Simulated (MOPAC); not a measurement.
Geometry relaxation, with input and output: SiNH$_{4}$S (charge +1) (part 1 of 3)

SiNH$_{4}$S, charge +1, computed with AM1, closed shell (MOPAC 23.2.5).

The geometry was optimised with AM1.

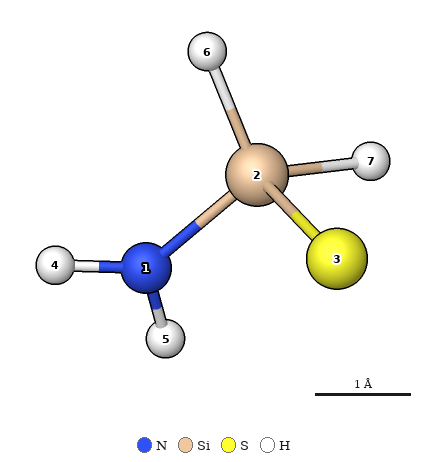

The starting structure (ball-and-stick view, seen at a tilt; atoms are numbered from 1 in the order of the input). Bond lengths as drawn: H–N 0.99 Å, H–Si 1.46 Å, N–Si 1.68 Å and S–Si 2.31 Å.

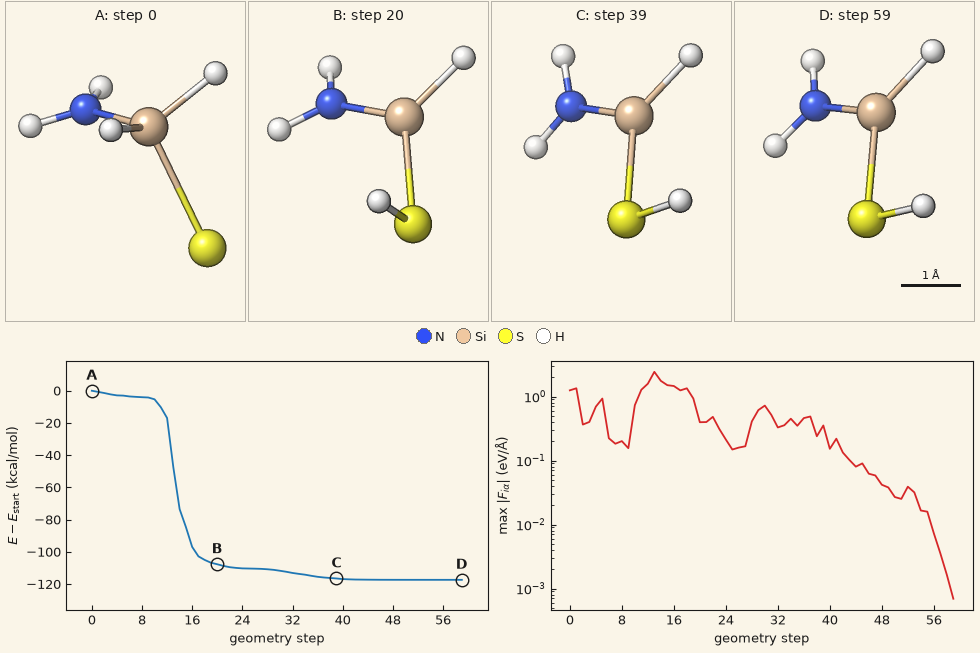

Frames of the relaxation (ball-and-stick view, seen at a tilt) above the curves, on which the letters mark them (steps are counted from 0).

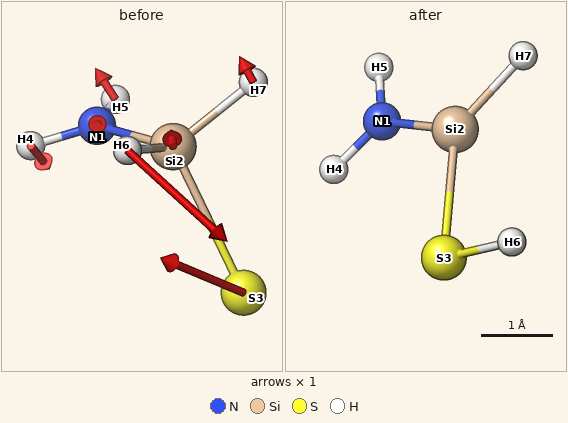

Before (left) and after (right) the relaxation, at one scale (ball-and-stick view, seen at a tilt). The red arrows give the displacements, at true length. Over 59 geometry steps the energy falls by 117.3 kcal/mol. The largest force component goes from 1.3 to 0.00069 eV/Å. H6 moves most after the best rigid fit: 1.98 Å. By element the largest moves are H 1.98 Å, S 1.65 Å, Si 0.43 Å, N 0.35 Å. Among the contacts that change: S3–H6 2.998 → 1.341 Å, Si2–H6 1.463 → 2.775 Å, Si2–S3 2.312 → 2.196 Å, N1–Si2 1.679 → 1.626 Å. New bonds form: S3–H6 (3.00 → 1.34 Å). Bonds break: Si2–H6 (1.46 → 2.77 Å). Among the angles that change: S3–Si2–H7 102.8° → 122.9°, N1–Si2–H7 112.9° → 121.3°, N1–Si2–S3 112.6° → 115.8°. (Atoms are counted from 1 in the order of the input.)

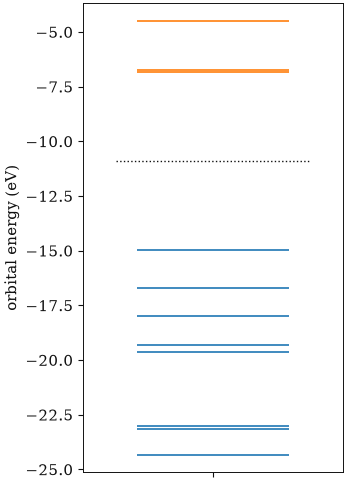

Orbital energies near the frontier; the dotted line parts filled from empty levels, and levels within 0.02 eV of each other stand side by side. Highest filled −14.99 eV, lowest empty −6.83 eV, 8.16 eV apart.

These pictures come from the run below.

## Input (job.mop)
```
AM1 DISP GNORM=0.05 CYCLES=300 CHARGE=1 AUX(PRECISION=9) THREADS=1
optimise of H4NSSi

N     -0.763725 +1     0.012705 +1    -0.854699 +1
Si     0.567019 +1    -0.008988 +1     0.168870 +1
S     -0.025824 +1    -0.191071 +1     2.396295 +1
H     -1.266262 +1     0.828338 +1    -1.084656 +1
H     -1.199129 +1    -0.798796 +1    -1.204765 +1
H      1.331346 +1     1.238286 +1     0.137469 +1
H      1.423768 +1    -1.177247 +1    -0.036172 +1
```

Command:
```bash
mopac job.mop
```

## The program's output
```
MOPAC v23.2.5
AM1 CALCULATION RESULTS

 *  AM1        - The AM1 Hamiltonian to be used
 *
 *
 *
 *                 CHARGE ON SYSTEM = +1
 *
 *
 *
 *  THREADS=1  - MULTI-THREADING NOT USED
 *  CYCLES=    - DO A MAXIMUM OF 300 STEPS
 *  GNORM      - EXIT WHEN GRADIENT NORM DROPS BELOW 0.050
 *  AUX        - OUTPUT AUXILIARY INFORMATION
 *  DISP       - PRINT DISPERSION AND HYDROGEN BOND ENERGIES
AM1 DISP GNORM=0.05 CYCLES=300 CHARGE=1 AUX(PRECISION=9) THREADS=1
 optimise of H4NSSi

   ATOM   CHEMICAL          X               Y               Z
  NUMBER   SYMBOL      (ANGSTROMS)     (ANGSTROMS)     (ANGSTROMS)

     1       N         -0.76372500  *   0.01270500  *  -0.85469900  *
     2      Si          0.56701900  *  -0.00898800  *   0.16887000  *
     3       S         -0.02582400  *  -0.19107100  *   2.39629500  *
     4       H         -1.26626200  *   0.82833800  *  -1.08465600  *
     5       H         -1.19912900  *  -0.79879600  *  -1.20476500  *
     6       H          1.33134600  *   1.23828600  *   0.13746900  *
     7       H          1.42376800  *  -1.17724700  *  -0.03617200  *

          CARTESIAN COORDINATES

    NO.       ATOM           X           Y           Z

     1         N         -0.7637      0.0127     -0.8547
     2        Si          0.5670     -0.0090      0.1689
     3         S         -0.0258     -0.1911      2.3963
     4         H         -1.2663      0.8283     -1.0847
     5         H         -1.1991     -0.7988     -1.2048
     6         H          1.3313      1.2383      0.1375
     7         H          1.4238     -1.1772     -0.0362

           Empirical Formula: H4 N Si S  =     7 atoms

      MOLECULAR POINT GROUP   :   Cs

      RHF CALCULATION, NO. OF DOUBLY OCCUPIED LEVELS = 9

          Geometry optimization using EF

          DIAGONAL MATRIX USED AS START HESSIAN

 CYCLE:     1 TIME:   0.008 TIME LEFT:  2.00D  GRAD.:    51.379 HEAT:  269.9028
 CYCLE:     2 TIME:   0.000 TIME LEFT:  2.00D  GRAD.:    39.921 HEAT:  269.2090
 CYCLE:     3 TIME:   0.004 TIME LEFT:  2.00D  GRAD.:    17.261 HEAT:  268.4800
 CYCLE:     4 TIME:   0.000 TIME LEFT:  2.00D  GRAD.:    20.693 HEAT:  267.6468
 CYCLE:     5 TIME:   0.000 TIME LEFT:  2.00D  GRAD.:    26.228 HEAT:  267.0296
 CYCLE:     6 TIME:   0.004 TIME LEFT:  2.00D  GRAD.:    36.977 HEAT:  266.8939
 CYCLE:     7 TIME:   0.000 TIME LEFT:  2.00D  GRAD.:    11.410 HEAT:  266.3715
 CYCLE:     8 TIME:   0.004 TIME LEFT:  2.00D  GRAD.:     8.545 HEAT:  266.1222
 CYCLE:     9 TIME:   0.000 TIME LEFT:  2.00D  GRAD.:     9.106 HEAT:  265.9000
 CYCLE:    10 TIME:   0.000 TIME LEFT:  2.00D  GRAD.:     9.465 HEAT:  265.7214
 CYCLE:    11 TIME:   0.004 TIME LEFT:  2.00D  GRAD.:    33.442 HEAT:  264.5906
 CYCLE:    12 TIME:   0.000 TIME LEFT:  2.00D  GRAD.:    53.790 HEAT:  259.7119
 CYCLE:    13 TIME:   0.004 TIME LEFT:  2.00D  GRAD.:    67.092 HEAT:  252.9980
 CYCLE:    14 TIME:   0.000 TIME LEFT:  2.00D  GRAD.:   101.687 HEAT:  222.3332
 CYCLE:    15 TIME:   0.004 TIME LEFT:  2.00D  GRAD.:    77.399 HEAT:  196.4377
 CYCLE:    16 TIME:   0.000 TIME LEFT:  2.00D  GRAD.:    71.304 HEAT:  185.3448
 CYCLE:    17 TIME:   0.004 TIME LEFT:  2.00D  GRAD.:    63.230 HEAT:  173.0033
 CYCLE:    18 TIME:   0.000 TIME LEFT:  2.00D  GRAD.:    65.346 HEAT:  167.1394
 CYCLE:    19 TIME:   0.004 TIME LEFT:  2.00D  GRAD.:    60.615 HEAT:  164.9191
 CYCLE:    20 TIME:   0.000 TIME LEFT:  2.00D  GRAD.:    38.428 HEAT:  163.1802
 CYCLE:    21 TIME:   0.000 TIME LEFT:  2.00D  GRAD.:    20.358 HEAT:  162.2387
 CYCLE:    22 TIME:   0.004 TIME LEFT:  2.00D  GRAD.:    20.905 HEAT:  161.1985
 CYCLE:    23 TIME:   0.000 TIME LEFT:  2.00D  GRAD.:    25.314 HEAT:  160.4148
 CYCLE:    24 TIME:   0.004 TIME LEFT:  2.00D  GRAD.:    17.616 HEAT:  159.9795
 CYCLE:    25 TIME:   0.000 TIME LEFT:  2.00D  GRAD.:     8.638 HEAT:  159.6766
 CYCLE:    26 TIME:   0.000 TIME LEFT:  2.00D  GRAD.:     7.406 HEAT:  159.5910
 CYCLE:    27 TIME:   0.004 TIME LEFT:  2.00D  GRAD.:     7.504 HEAT:  159.5025
 CYCLE:    28 TIME:   0.000 TIME LEFT:  2.00D  GRAD.:     9.760 HEAT:  159.3825
 CYCLE:    29 TIME:   0.004 TIME LEFT:  2.00D  GRAD.:    17.397 HEAT:  159.1294
 CYCLE:    30 TIME:   0.000 TIME LEFT:  2.00D  GRAD.:    25.208 HEAT:  158.7741
 CYCLE:    31 TIME:   0.000 TIME LEFT:  2.00D  GRAD.:    35.925 HEAT:  158.2014
 CYCLE:    32 TIME:   0.004 TIME LEFT:  2.00D  GRAD.:    23.316 HEAT:  157.5800
 CYCLE:    33 TIME:   0.000 TIME LEFT:  2.00D  GRAD.:    17.700 HEAT:  156.8425
 CYCLE:    34 TIME:   0.004 TIME LEFT:  2.00D  GRAD.:    18.016 HEAT:  156.2753
 CYCLE:    35 TIME:   0.000 TIME LEFT:  2.00D  GRAD.:    21.530 HEAT:  155.7684
 CYCLE:    36 TIME:   0.000 TIME LEFT:  2.00D  GRAD.:    17.248 HEAT:  155.0698
 CYCLE:    37 TIME:   0.004 TIME LEFT:  2.00D  GRAD.:    25.767 HEAT:  154.4521
 CYCLE:    38 TIME:   0.000 TIME LEFT:  2.00D  GRAD.:    22.205 HEAT:  154.0273
 CYCLE:    39 TIME:   0.004 TIME LEFT:  2.00D  GRAD.:    11.400 HEAT:  153.7160
 CYCLE:    40 TIME:   0.000 TIME LEFT:  2.00D  GRAD.:    15.188 HEAT:  153.4229
 CYCLE:    41 TIME:   0.000 TIME LEFT:  2.00D  GRAD.:     8.964 HEAT:  153.0428
 CYCLE:    42 TIME:   0.004 TIME LEFT:  2.00D  GRAD.:    12.486 HEAT:  152.8789
 CYCLE:    43 TIME:   0.000 TIME LEFT:  2.00D  GRAD.:     4.575 HEAT:  152.7562
 CYCLE:    44 TIME:   0.004 TIME LEFT:  2.00D  GRAD.:     4.223 HEAT:  152.7112
 CYCLE:    45 TIME:   0.000 TIME LEFT:  2.00D  GRAD.:     3.536 HEAT:  152.6656
 CYCLE:    46 TIME:   0.000 TIME LEFT:  2.00D  GRAD.:     3.875 HEAT:  152.6389
 CYCLE:    47 TIME:   0.004 TIME LEFT:  2.00D  GRAD.:     2.632 HEAT:  152.6111
 CYCLE:    48 TIME:   0.000 TIME LEFT:  2.00D  GRAD.:     2.213 HEAT:  152.6023
 CYCLE:    49 TIME:   0.000 TIME LEFT:  2.00D  GRAD.:     2.152 HEAT:  152.5922
 CYCLE:    50 TIME:   0.004 TIME LEFT:  2.00D  GRAD.:     1.815 HEAT:  152.5874
 CYCLE:    51 TIME:   0.000 TIME LEFT:  2.00D  GRAD.:     1.166 HEAT:  152.5831
 CYCLE:    52 TIME:   0.004 TIME LEFT:  2.00D  GRAD.:     0.981 HEAT:  152.5817
 CYCLE:    53 TIME:   0.000 TIME LEFT:  2.00D  GRAD.:     1.370 HEAT:  152.5806
 CYCLE:    54 TIME:   0.004 TIME LEFT:  2.00D  GRAD.:     1.050 HEAT:  152.5791
 CYCLE:    55 TIME:   0.000 TIME LEFT:  2.00D  GRAD.:     0.747 HEAT:  152.5774
 CYCLE:    56 TIME:   0.000 TIME LEFT:  2.00D  GRAD.:     0.700 HEAT:  152.5762
 CYCLE:    57 TIME:   0.004 TIME LEFT:  2.00D  GRAD.:     0.437 HEAT:  152.5758
 CYCLE:    58 TIME:   0.000 TIME LEFT:  2.00D  GRAD.:     0.149 HEAT:  152.5747
 CYCLE:    59 TIME:   0.000 TIME LEFT:  2.00D  GRAD.:     0.070 HEAT:  152.5747
 CYCLE:    60 TIME:   0.004 TIME LEFT:  2.00D  GRAD.:     0.031 HEAT:  152.5747

     GRADIENT =  0.03129 IS LESS THAN CUTOFF =  0.05000

 -------------------------------------------------------------------------------
 AM1 DISP GNORM=0.05 CYCLES=300 CHARGE=1 AUX(PRECISION=9) THREADS=1
 optimise of H4NSSi

     GEOMETRY OPTIMISED USING EIGENVECTOR FOLLOWING (EF).
     SCF FIELD WAS ACHIEVED

                              AM1 CALCULATION

          FINAL HEAT OF FORMATION =        152.57467 KCAL/MOL =     638.37242 KJ/MOL

          TOTAL ENERGY            =     -12305.76103 KCAL/MOL = ELECTRONIC ENERGY + CORE-CORE REPULSION
          ENERGY OF ATOMS         =      12458.33570 KCAL/MOL
                              SUM =        152.57467 KCAL/MOL
          DISPERSION ENERGY       =          0.00000 KCAL/MOL
                              SUM =        152.57467 KCAL/MOL = FINAL HEAT OF FORMATION

          TOTAL ENERGY            =       -533.62830 EV
          ELECTRONIC ENERGY       =      -1331.39768 EV
          CORE-CORE REPULSION     =        797.76938 EV
          COSMO AREA              =        111.53 SQUARE ANGSTROMS
          COSMO VOLUME            =        100.09 CUBIC ANGSTROMS

          GRADIENT NORM           =          0.03129          =       0.01183 PER ATOM
          IONIZATION POTENTIAL    =         14.991814 EV
          HOMO LUMO ENERGIES (EV) =        -14.992 -6.829
          NO. OF FILLED LEVELS    =          9
          MOLECULAR WEIGHT        =         78.1838         POINT GROUP:  Cs

          MOLECULAR DIMENSIONS (Angstroms)

            Atom       Atom       Distance
            H     6    H     5     5.07412
            H     7    H     4     3.22394
            H     7    S     3     0.00116

          SCF CALCULATIONS        =         65

          WALL-CLOCK TIME         =      0.109 SECONDS
          COMPUTATION TIME        =      0.051 SECONDS

   ATOM   CHEMICAL          X               Y               Z
  NUMBER   SYMBOL      (ANGSTROMS)     (ANGSTROMS)     (ANGSTROMS)

     1       N         -0.83322767  *  -0.08667643  *  -0.91441368  *
     2      Si          0.42371345  *  -0.32106011  *   0.08955709  *
     3       S          0.13149883  *   0.34756414  *   2.16092198  *
     4       H         -1.70433546  *   0.32873119  *  -0.65901517  *
     5       H         -0.84765440  *  -0.33798538  *  -1.88077583  *
     6       H          1.31649847  *   0.01572958  *   2.69503433  *
     7       H          1.65349837  *  -0.93591896  *  -0.37460004  *

                             CARTESIAN COORDINATES

   1    N       -0.833227669    -0.086676435    -0.914413676
   2   Si        0.423713453    -0.321060115     0.089557088
   3    S        0.131498828     0.347564142     2.160921978
   4    H       -1.704335463     0.328731190    -0.659015167
   5    H       -0.847654400    -0.337985378    -1.880775827
   6    H        1.316498470     0.015729582     2.695034335
   7    H        1.653498371    -0.935918959    -0.374600042

           Empirical Formula: H4 N Si S  =     7 atoms

      MOLECULAR POINT GROUP   :   Cs

                  EIGENVALUES
 -39.16725 -24.33381 -23.17557 -23.02279 -19.61241 -19.29375 -17.97605 -16.70104
 -14.99181  -6.82930  -6.71762  -4.48668  -4.40764  -3.40703  -0.66094  -0.02437

              NET ATOMIC CHARGES AND DIPOLE CONTRIBUTIONS

  ATOM NO.   TYPE          CHARGE      No. of ELECS.   s-Pop       p-Pop
    1          N          -0.586872        5.5869     1.49914     4.08774
    2         Si           1.144749        2.8553     0.86009     1.99516
    3          S          -0.108680        6.1087     1.92748     4.18120
    4          H           0.259698        0.7403     0.74030
    5          H           0.259928        0.7401     0.74007
    6          H           0.130700        0.8693     0.86930
    7          H          -0.099523        1.0995     1.09952
 DIPOLE           X         Y         Z       TOTAL
 POINT-CHG.     1.163    -1.256    -2.967     3.425
 HYBRID        -0.057    -0.182    -0.766     0.790
 SUM            1.106    -1.438    -3.734     4.151

          ATOMIC ORBITAL ELECTRON POPULATIONS

     Atom    s        px        py        pz
    1  N   1.49914   1.28294   1.56020   1.24460
    2 Si   0.86009   0.68777   0.58531   0.72208
    3  S   1.92748   1.25815   1.70294   1.22011
    4  H   0.74030
    5  H   0.74007
    6  H   0.86930
    7  H   1.09952

 *                    *
 * JOB ENDED NORMALLY *
 *                    *

 TOTAL JOB TIME:             0.11 SECONDS

 == MOPAC DONE ==
```

## Trajectory as extended XYZ (Å, eV, eV/Å), 60 frames, from step=0 to step=59
```
7
Properties=species:S:1:pos:R:3:forces:R:3 step=0 energy=11.70409
N    -0.7637    0.0127   -0.8547    0.6600  -0.0467   0.9918
Si    0.5670   -0.0090    0.1689   -1.1487   0.0468  -1.2512
S    -0.0258   -0.1911    2.3963    0.1616   0.0054   0.0003
H    -1.2663    0.8283   -1.0847   -0.1130   0.1987  -0.1799
H    -1.1991   -0.7988   -1.2048   -0.0995  -0.1791  -0.2072
H     1.3313    1.2383    0.1375    0.2606   0.2159   0.3396
H     1.4238   -1.1772   -0.0362    0.2789  -0.2410   0.3065
7
Properties=species:S:1:pos:R:3:forces:R:3 step=1 energy=11.67401
N    -0.7486    0.0119   -0.8320   -1.3476  -0.0378  -0.5942
Si    0.5568   -0.0081    0.1468    0.3410   0.0239  -0.1323
S    -0.0281   -0.1914    2.4002    0.2006   0.0231  -0.1239
H    -1.2659    0.8320   -1.0900    0.2566  -0.3009   0.0615
H    -1.1984   -0.8021   -1.2108    0.2445   0.3351   0.1148
H     1.3357    1.2423    0.1484    0.1456   0.0656   0.3478
H     1.4285   -1.1817   -0.0260    0.1594  -0.1090   0.3264
7
Properties=species:S:1:pos:R:3:forces:R:3 step=2 energy=11.64240
N    -0.7600    0.0115   -0.8384   -0.3652   0.0327   0.0154
Si    0.5599   -0.0076    0.1355    0.1398   0.0383  -0.0962
S    -0.0265   -0.1916    2.4060    0.2202   0.0326  -0.2544
H    -1.2614    0.8268   -1.0901   -0.0728   0.1308  -0.1029
H    -1.1942   -0.7950   -1.2091   -0.0904  -0.1676  -0.1479
H     1.3399    1.2456    0.1739    0.0704  -0.0068   0.2992
H     1.4328   -1.1867   -0.0023    0.0980  -0.0600   0.2867
7
Properties=species:S:1:pos:R:3:forces:R:3 step=3 energy=11.60627
N    -0.7813    0.0114   -0.8314    0.3993  -0.1968   0.2241
Si    0.5657   -0.0077    0.1331   -0.4011   0.0519  -0.3937
S    -0.0202   -0.1899    2.3897    0.1966   0.0243  -0.1364
H    -1.2602    0.8303   -1.1015   -0.1790   0.1743  -0.0980
H    -1.1939   -0.8005   -1.2250   -0.0690   0.0185  -0.0349
H     1.3453    1.2467    0.2274    0.0116  -0.0609   0.2239
H     1.4389   -1.1945    0.0499    0.0418  -0.0112   0.2149
```
